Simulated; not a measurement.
# TaRu5: further runs on a relaxed guess, part 4 of 4

Aim: for this structure of TaRu5, see whether it has a gap, which orbitals make up the states near it and how charge is shared, tighten the relaxation, compute its phonons and repeat the electronic structure at other levels of theory.

DFT PBE, scalar-relativistic, plane waves, PAW. The steps go on from the part before.

## (5) Level of theory: r2SCAN

Input file input.yaml:

```yaml
crystal:
  lattice:
    - [4.7882322936, 2.89e-08, 0.0]
    - [-2.3941161718, 4.1467307911, 0.0]
    - [0.0, 0.0, 4.3748131]
  atoms:
    - { symbol: Ta, position: [0.0, 0.0, 0.5] }
    - { symbol: Ru, position: [0.0, 0.653791, 0.0] }
    - { symbol: Ru, position: [0.653791, 0.0, 0.0] }
    - { symbol: Ru, position: [0.346209, 0.346209, 0.0] }
    - { symbol: Ru, position: [0.3333333333, 0.6666666667, 0.5] }
    - { symbol: Ru, position: [0.6666666667, 0.3333333333, 0.5] }
basis:
  ecutwfc: 500
kpoints:
  mp_grid: { grid: [12, 12, 8] }
  band_path:
    path:
      - [[0.0, 0.0, 0.0], [0.5, 0.0, 0.0], [0.33333333, 0.33333333, 0.0], [0.0, 0.0, 0.0], [0.0, 0.0, 0.5], [0.5, 0.0, 0.5], [0.33333333, 0.33333333, 0.5], [0.0, 0.0, 0.5]]
      - [[0.5, 0.0, 0.5], [0.5, 0.0, 0.0]]
      - [[0.33333333, 0.33333333, 0.5], [0.33333333, 0.33333333, 0.0]]
    npoints: 14
hamiltonian:
  xc: r2scan
scf:
  occupations: { method: gaussian, width: 0.1 }
  n_extra_bands: 15
output:
  forces: true
  stress: true
  eigenvalues: true
  populations: true
  dos: { projected: true, de: 0.02, nscf_kmesh: { grid: [15, 15, 10] } }
  bader: true
  write_density: true
  write_potential: true
  elf: true
  volumetric_format: npy
```

Launch:

```console
dft run input.yaml --threads 4 --pin off --max-ram 8192MiB --backend cpu --events-out ev --progress --plain --runs-dir out
```

Log:

```text
Warning: RAYON_NUM_THREADS=4 ignored (pool sized by the plan → 4); use --threads N
scf.n_extra_bands = 15 over 47 filled bands (N_el = 93.0): the run solves 62 bands
Engine: dft, x86_64-unknown-linux-gnu
Pseudopotentials: kind: paw
Pseudopotential: Ta, paw, valence charge 13, recommended cutoff 500 eV (meta_gga), Ta.paw
Pseudopotential: Ru, paw, valence charge 16, recommended cutoff 500 eV (meta_gga), Ru.paw
Functional definition: r2SCAN
  parameter k0 = 0.174
  parameter k1 = 0.065
  parameter a1 = 4.9479
  exchange = r2scan_x(k0 = k0, k1 = k1, a1 = a1)
  correlation = r2scan_c
Crystal: 6 atoms, lattice volume = 86.864 Å³
Basis set: ecut = 500 eV, 2205 PW (Γ), exchange–correlation on 144×144×128 points (64 copies of the dense FFT grid, shifted against one another)
Bands: 62, of which v1, the nominal top of the filled ones, is band 47 counted from 1 (46 counted from 0)
Symmetry: 12 space group operations
Space group: P-62m (ITA 189), of the structure as read, at distance tolerance 4.4e-5 Å
k-points: 95 of 1152 (time reversal used)
Non-local potential: Ta, projectors of the file, l = 0: 3, l = 1: 2, l = 2: 2, l = 3: 1
Non-local potential: Ru, projectors of the file, l = 0: 3, l = 1: 2, l = 2: 2, l = 3: 1
PAW form: soft (Blöchl's): semilocal exchange-correlation on the pseudo side does not see the compensation charge
PAW frozen core: Ta, regenerated for the run's functional (the file was generated under x = pbe(κ = 0.804, μ = 0.2195149727645171), c = pbe(β = 0.06672455060314922))
PAW frozen core: Ru, regenerated for the run's functional (the file was generated under x = pbe(κ = 0.804, μ = 0.2195149727645171), c = pbe(β = 0.06672455060314922))
PAW one-centre angular grid: Ta, 590 points (default); XC on 160 Gauss nodes
PAW one-centre angular grid: Ru, 590 points (default); XC on 160 Gauss nodes
Initial density: superposition of atomic densities (neutral atoms: chi_scale 0, normalization atom), corrected by the library's trained network
Initial wavefunctions: pseudopotential atomic-orbital guess
Functional: x = r2scan, c = r2scan; τ floored in thin density (d = 2e-4 eV/Å³)
SCF iter   1: F=—  HF=-39398.381391 eV  |F-HF|=—  |Δ(HF+E_count)|=         —  Δρ=1.41e-2  dr2=1.54e-1  dr2_τ=6.90e-2  ethr=1.77e-3  ⟨swp⟩=5.2  Hψ=20015  notcnv=0  defer=94
preconditioner: auto → Kerker (q_TF=auto, 2.760 Å⁻¹)  [metal: Δε(μ)=0.009 eV  Ē_g=7.329 eV  σ=0.100 eV  W_gap=0.05  n_scr=26 (ndim 8)  ℏωp=26.7 eV  f_vac=0.000  D(μ)=6.42/eV (n_scr^D=70)]
SCF iter   2: F=—  HF=-39398.451687 eV  |F-HF|=—  |Δ(HF+E_count)|=   7.03e-2  Δρ=9.80e-3  dr2=8.66e-2  dr2_τ=1.51e-2  ethr=1.65e-4  ⟨swp⟩=2.4  Hψ=10411  notcnv=0  defer=585
SCF iter   3: F=—  HF=-39398.450673 eV  |F-HF|=—  |Δ(HF+E_count)|=   1.01e-3  Δρ=5.37e-3  dr2=1.06e-2  dr2_τ=1.02e-3  ethr=9.32e-5  ⟨swp⟩=1.3  Hψ=5426  notcnv=0  defer=585
SCF iter   4: F=—  HF=-39398.454584 eV  |F-HF|=—  |Δ(HF+E_count)|=   3.91e-3  Δρ=2.07e-3  dr2=1.64e-3  dr2_τ=5.15e-4  ethr=1.14e-5  ⟨swp⟩=2.2  Hψ=8094  notcnv=0  defer=585
SCF iter   5: F=—  HF=-39398.455481 eV  |F-HF|=—  |Δ(HF+E_count)|=   8.96e-4  Δρ=3.78e-4  dr2=9.50e-5  dr2_τ=7.67e-6  ethr=1.77e-6  ⟨swp⟩=2.0  Hψ=7790  notcnv=0  defer=585
SCF iter   6: F=—  HF=-39398.455526 eV  |F-HF|=—  |Δ(HF+E_count)|=   4.56e-5  Δρ=9.26e-5  dr2=4.65e-6  dr2_τ=5.10e-7  ethr=1.02e-7  ⟨swp⟩=2.0  Hψ=7447  notcnv=0  defer=585
SCF iter   7: F=—  HF=-39398.455531 eV  |F-HF|=—  |Δ(HF+E_count)|=   4.64e-6  Δρ=2.52e-5  dr2=5.60e-7  dr2_τ=4.46e-8  ethr=5.00e-9  ⟨swp⟩=2.0  Hψ=9211  notcnv=0  defer=585
SCF iter   8: F=-39398.455531 eV  HF=-39398.455531 eV  |F-HF|=2.90e-8  |Δ(HF+E_count)|=   3.60e-7  Δρ=8.84e-6  dr2=8.49e-8  dr2_τ=5.92e-9  ethr=1.08e-10  ⟨swp⟩=13.8  Hψ=40708  notcnv=0
SCF 1 converged in 8 iterations: F = -39398.455531 eV  dr2 = 8.49e-8
NSCF: frozen V_eff on 129 k-points
NSCF: frozen V_eff on 162 k-points
SCF converged after 8 iterations
Free energy (F): -39398.455531 eV
Harris-Foulkes:  -39398.455531 eV  (|F-HF|=2.90e-8)
Internal energy: -39398.423509 eV  (E = F + TS)
E sigma→0 (E₀):  -39398.439520 eV
Entropy (-TS):   -0.032022 eV (-5.337 meV/atom)
Fermi energy:    21.892027 eV
--- Per-component energies (eV) ---
  E_band       = -512.256867
  E_kinetic    = 2936.291515
  E_local      = -7152.389720  (includes V_loc(G=0)·N_el)
  E_nonlocal   = 1729.839793
  E_hartree    = 2343.735666
  E_xc         = -1124.755126
  E_vxc        = -1555.591693  (∫ρ·V_xc dr)
  E_paw        = -25817.860153  (= ΣΔE_a)
  E_vpaw       = -1263.176804  (= ΣTr[D̂ρ^β])
  E_aug_tail   = 0.000544  (compensation charges beyond the density's cutoff)
  E_vtau       = 105.300039  (kinetic-family band-sum trace: ∫τ·v_τ [+ j·A + Jᵃ·Aᵃ] dr)
  E_ewald      = -12310.974971
  E_core_change = -2.311058  (= ΣΔE_core)
  E_smearing   = -0.032022  (= −TS)
  E_closure    = 0.000000  (closes the sum)
  Σ components = -39398.455531   (vs F -39398.455531, Δ=0.00e0)
--- Forces (eV/Å), atoms counted from 1 ---
  atom   1  Ta     0.00000000    -0.00000000     0.00000000
  atom   2  Ru     0.02772450    -0.04802024     0.00000000
  atom   3  Ru    -0.05544900    -0.00000000    -0.00000000
  atom   4  Ru     0.02772450     0.04802024    -0.00000000
  atom   5  Ru     0.00000000     0.00000000     0.00000000
  atom   6  Ru    -0.00000000     0.00000000    -0.00000000
  max |Σ_I F_I| component: 1.11e-16 eV/Å
--- Stress (GPa, compression-positive) ---
       -5.759069       0.000000      -0.000000
        0.000000      -5.759069      -0.000000
       -0.000000      -0.000000      -6.007909
  P = ⅓ Tr σ = -5.8420 GPa (-58.420 kbar)
--- Band table (eV; the first three rows and the last of 95) ---
  k-point 0: bands = ["-52.9636", "-52.8274", "-52.8083", "-52.7715", "-52.7715", "-47.5041", "-22.5664", "-22.3289", "-22.3289", "-22.3193", "-22.1161", "-22.1161", "-22.0899", "-22.0740", "-21.9728", "-21.9728", "-21.9231", "-21.9231", "-21.7128", "-21.7128", "-21.6722", "-13.3908", "-13.3908", "-13.3686", "13.7923", "16.0554", "16.8117", "16.8117", "17.9349", "18.0161", "18.0161", "18.0430", "18.5508", "18.5508", "19.0845", "19.6667", "19.6667", "19.7442", "19.8059", "19.8059", "20.0932", "20.5331", "20.5331", "21.1570", "21.1570", "21.6586", "21.6586", "22.9936", "23.4256", "23.4971", "23.4971", "24.1344", "24.1344", "25.2545", "25.6069", "25.6069", "28.7425", "28.9503", "28.9503", "30.1312", "30.6908", "30.6908"]
  k-point 1: bands = ["-52.9578", "-52.8274", "-52.8141", "-52.7714", "-52.7714", "-47.5042", "-22.5372", "-22.3724", "-22.3296", "-22.3296", "-22.1499", "-22.1499", "-22.0769", "-22.0353", "-21.9637", "-21.9637", "-21.8959", "-21.8959", "-21.7145", "-21.7145", "-21.7000", "-13.3900", "-13.3900", "-13.3700", "13.9716", "16.1043", "16.9292", "16.9292", "17.8104", "17.9787", "17.9787", "18.0480", "18.5492", "18.5492", "19.1715", "19.5049", "19.5049", "19.6857", "19.9107", "19.9107", "20.0125", "20.4442", "20.4442", "21.3264", "21.3264", "21.6683", "21.6683", "22.8429", "23.0455", "23.2775", "23.2775", "24.1053", "24.1053", "25.3551", "25.3551", "25.3821", "28.8577", "29.3901", "29.3901", "30.2782", "30.9340", "30.9340"]
  k-point 2: bands = ["-52.9413", "-52.8307", "-52.8274", "-52.7714", "-52.7714", "-47.5045", "-22.4576", "-22.4570", "-22.3398", "-22.3398", "-22.1882", "-22.1882", "-22.0833", "-21.9742", "-21.9742", "-21.9466", "-21.8326", "-21.8326", "-21.7777", "-21.7188", "-21.7188", "-13.3880", "-13.3880", "-13.3734", "14.4773", "16.2142", "17.2486", "17.2486", "17.5628", "17.8862", "17.8862", "18.0541", "18.5465", "18.5465", "19.3356", "19.3745", "19.3745", "19.5601", "19.8030", "19.9072", "19.9072", "20.2757", "20.2757", "21.5488", "21.5488", "21.5987", "21.7921", "21.7921", "22.7647", "22.7647", "23.1545", "23.9796", "23.9796", "24.9980", "24.9980", "25.6357", "29.1996", "30.2692", "30.2692", "30.5355", "31.6156", "31.6156"]
  k-point 94: bands = ["-52.8613", "-52.8613", "-52.8138", "-52.8138", "-52.7925", "-47.5060", "-22.4716", "-22.4716", "-22.4226", "-22.2477", "-22.2477", "-22.1466", "-21.9289", "-21.9289", "-21.8897", "-21.8878", "-21.8531", "-21.8531", "-21.8300", "-21.8206", "-21.8206", "-13.3875", "-13.3875", "-13.3780", "16.3891", "16.6439", "16.6439", "16.6473", "16.6473", "16.7078", "18.1373", "18.1373", "18.1564", "18.1564", "18.2205", "18.5726", "20.8316", "20.8316", "20.8344", "20.9392", "21.0048", "21.0048", "21.1490", "21.2450", "21.2450", "21.8159", "21.8853", "21.8853", "22.6868", "22.8695", "23.4572", "23.4572", "24.1978", "24.1978", "24.5630", "25.7262", "25.7262", "26.0647", "26.1945", "26.1945", "35.8024", "35.9149"]
--- Löwdin populations: 6 sites ---
  site symbol       q [e]
     0     Ta     12.6363
     1     Ru     15.9683
     2     Ru     15.9683
     3     Ru     15.9683
     4     Ru     15.9718
     5     Ru     15.9718
  spilling = 0.005540 (of n_electrons = 93.000000)
--- Bader charges: 6 sites ---
  site symbol  charge [e]  shift [e]
     0     Ta      1.3575     0.0024
     1     Ru     -0.2481     0.0006
     2     Ru     -0.2481     0.0006
     3     Ru     -0.2481     0.0006
     4     Ru     -0.3066     0.0004
     5     Ru     -0.3066     0.0004
  estimated error of the sums over rays = 5.1e-4 e
```

Wall time 40 s (4 threads of Intel Xeon 6975P-C (Granite Rapids), shared host); peak memory 1.2 GiB.

By site:

| atom | Löwdin electrons | Bader charge (e) | Bader volume (Å³) |
| --- | --- | --- | --- |
| Ta1 | 12.64 | +1.36 | 12.6 |
| Ru2 | 15.97 | -0.25 | 14.9 |
| Ru3 | 15.97 | -0.25 | 14.9 |
| Ru4 | 15.97 | -0.25 | 14.9 |
| Ru5 | 15.97 | -0.31 | 14.9 |
| Ru6 | 15.97 | -0.31 | 14.9 |

The Löwdin counts miss 0.52 of the 93 electrons, which the atomic orbitals do not span, so they are no charges.

From bands.tsv, the levels nearest the Fermi level at the path's corners, in eV from the Fermi level:

| point | band 44 | band 45 | band 46 | band 47 | band 48 | band 49 | band 50 | band 51 |
| --- | --- | --- | --- | --- | --- | --- | --- | --- |
| Γ | -0.73 | -0.73 | -0.23 | -0.23 | 1.10 | 1.53 | 1.60 | 1.60 |
| M | -1.06 | -0.70 | -0.61 | 0.03 | 0.60 | 0.72 | 0.84 | 1.79 |
| K | -1.00 | -1.00 | 0.09 | 0.65 | 0.65 | 0.65 | 0.93 | 0.93 |
| Γ | -0.73 | -0.73 | -0.23 | -0.23 | 1.10 | 1.53 | 1.60 | 1.60 |
| A | -1.74 | -0.65 | -0.65 | -0.21 | -0.21 | 1.35 | 1.35 | 1.38 |
| L | -0.75 | -0.16 | -0.07 | 0.71 | 1.11 | 1.20 | 1.29 | 1.84 |
| H | -0.65 | -0.65 | -0.08 | -0.01 | -0.01 | 0.80 | 0.98 | 1.56 |
| A | -1.74 | -0.65 | -0.65 | -0.21 | -0.21 | 1.35 | 1.35 | 1.38 |
| L | -0.75 | -0.16 | -0.07 | 0.71 | 1.11 | 1.20 | 1.29 | 1.84 |
| M | -1.06 | -0.70 | -0.61 | 0.03 | 0.60 | 0.72 | 0.84 | 1.79 |
| H | -0.65 | -0.65 | -0.08 | -0.01 | -0.01 | 0.80 | 0.98 | 1.56 |
| K | -1.00 | -1.00 | 0.09 | 0.65 | 0.65 | 0.65 | 0.93 | 0.93 |

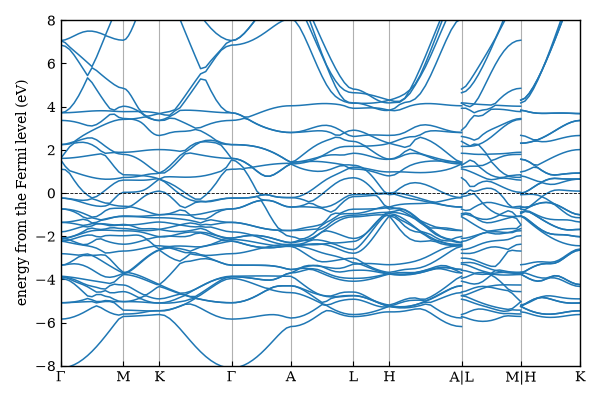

Bands along the path. Deeper bands lie below the window drawn.

States per cell in windows of 1 eV, from dos.tsv and pdos.tsv (zero at the Fermi level):

```
from  to  total  Ta 5d  Ru 5s  Ru 4d
  -8  -7   0.27   0.00   0.19   0.00
  -7  -6   0.68   0.01   0.43   0.07
  -6  -5   5.84   0.46   0.96   4.02
  -5  -4   7.24   0.62   0.65   5.79
  -4  -3   7.70   0.59   0.36   6.54
  -3  -2   6.96   0.44   0.27   6.08
  -2  -1   9.40   0.84   0.36   7.94
  -1   0   6.91   0.81   0.33   5.51
   0   1   5.00   0.47   0.19   4.11
   1   2   4.81   0.36   0.20   4.08
   2   3   4.06   1.16   0.36   2.28
   3   4   4.17   2.13   0.18   1.67
   4   5   2.75   1.13   0.44   0.73
   5   6   1.73   0.36   0.50   0.29
```

A further 48 or so states lie below the table's range.

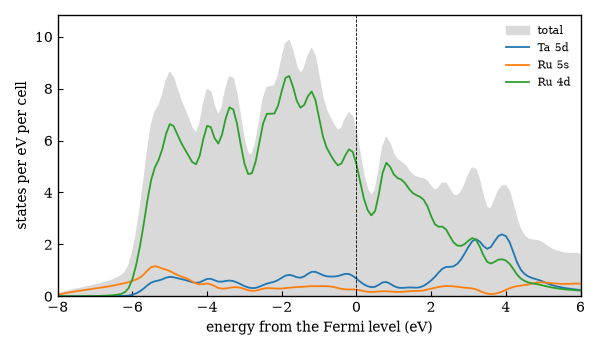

Total and projected density of states, smoothed over about 0.40 eV.

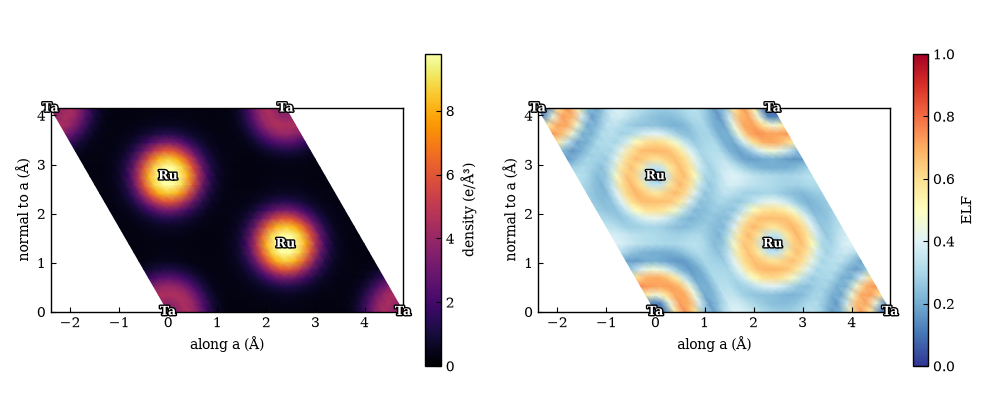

Density (left) and ELF (right) in a lattice plane of the grid's cell (edges 4.79 and 4.79 Å, at 0.500 of the third edge), which holds Ta and Ru. Only atoms in the plane are labelled. Both are smooth fields of the valence electrons: close to the nuclei they are not physical.

## (6) Changing settings: xc_grid 1, scf.algorithm direct_min

Input file input.yaml:

```yaml
crystal:
  lattice:
    - [4.7882322936, 2.89e-08, 0.0]
    - [-2.3941161718, 4.1467307911, 0.0]
    - [0.0, 0.0, 4.3748131]
  atoms:
    - { symbol: Ta, position: [0.0, 0.0, 0.5] }
    - { symbol: Ru, position: [0.0, 0.653791, 0.0] }
    - { symbol: Ru, position: [0.653791, 0.0, 0.0] }
    - { symbol: Ru, position: [0.346209, 0.346209, 0.0] }
    - { symbol: Ru, position: [0.3333333333, 0.6666666667, 0.5] }
    - { symbol: Ru, position: [0.6666666667, 0.3333333333, 0.5] }
basis:
  ecutwfc: 500
  xc_grid: 1
kpoints:
  mp_grid: { grid: [12, 12, 8] }
hamiltonian:
  xc: r2scan
scf:
  occupations: { method: gaussian, width: 0.1 }
  algorithm: direct_min
output:
  forces: true
  eigenvalues: true
  stress: true
```

Launch:

```console
dft run input.yaml --threads 4 --pin off --max-ram 8192MiB --backend cpu --events-out ev --progress --plain --runs-dir out
```

Log, cut to the lines that bear on the results:

```text
Warning: RAYON_NUM_THREADS=4 ignored (pool sized by the plan → 4); use --threads N
[...]
[... 4 set-up lines as earlier in the session ...]
[...]
Crystal: 6 atoms, lattice volume = 86.864 Å³
Basis set: ecut = 500 eV, 2205 PW (Γ)
[...]
  atom   3  Ru    -0.05047306    -0.00000000    -0.00000000
  atom   4  Ru     0.02523653     0.04371095    -0.00000000
  atom   5  Ru     0.00000000    -0.00000000     0.00000000
  atom   6  Ru    -0.00000000    -0.00000000    -0.00000000
[...]
--- Stress (GPa, compression-positive) ---
       -5.775107       0.000000      -0.000000
        0.000000      -5.775107      -0.000000
       -0.000000      -0.000000      -5.988274
  P = ⅓ Tr σ = -5.8462 GPa (-58.462 kbar)
--- Band table (eV; the first three rows and the last of 95) ---
[...]
```

Run time: 38 s. Hardware: 4 threads of Intel Xeon 6975P-C (Granite Rapids), shared host; peak memory 1.6 GiB.

| run | ending | energy change | pressure (GPa) | gap (eV) | force (eV/Å) | cycles | time |
| --- | --- | --- | --- | --- | --- | --- | --- |
| step 5 | converged | 0 | -5.8 | 0.00 | 0.06 | 8 | 40 s |
| variant | converged | 0.0 meV/atom | -5.8 | 0.00 | 0.05 | 9 | 38 s |

Changing the numerical grids and solver leaves the energy as it was (0.0 meV/atom).

## (7) The levels side by side

| level | gap (eV) | pressure (GPa) | CPU time | against the first |
| --- | --- | --- | --- | --- |
| PBE | 0.00 | 0.0 | 1.7 min | × 1 |
| r2SCAN | 0.00 | -5.8 | 2.6 min | × 1.5 |

All at the geometry relaxed with the first.

## (8) Outcome

This closing draws on all 4 parts.

| quantity | value |
| --- | --- |
| gap | none (metal) |
| states at the Fermi level | 7.48 per eV per cell |
| Bader charges | Ta +1.26, Ru -0.28 to -0.23 e |
| highest frequency on the q mesh | 228 cm⁻¹ |
| zero-point energy | 30.6 meV/atom |
| S and C_V at 300 K | 3.91 and 2.84 k_B/atom |
| gap (r2SCAN) | none (metal) |
| states at the Fermi level (r2SCAN) | 7.12 per eV per cell |
| Bader charges (r2SCAN) | Ta +1.36, Ru -0.31 to -0.25 e |

**Reading.** It comes out metallic. Of the projected weight within 0.25 eV of the Fermi level, the largest part is Ru 4d (83 %). Bader charges reach 1.3 e, so charge transfer in this metal is strong. On the 2×2×2 q mesh all modes are real. The q mesh is coarse, so values between its points are rough. At 300 K the heat capacity has reached 95 % of the Dulong–Petit value, so most modes are already excited. All levels find a metal. At this fixed cell r2SCAN gives -5.8 GPa, so it would relax to a smaller volume. These runs have no spin-orbit coupling; with Ta it would split and shift bands. For a metal these values are sensitive to the k mesh.
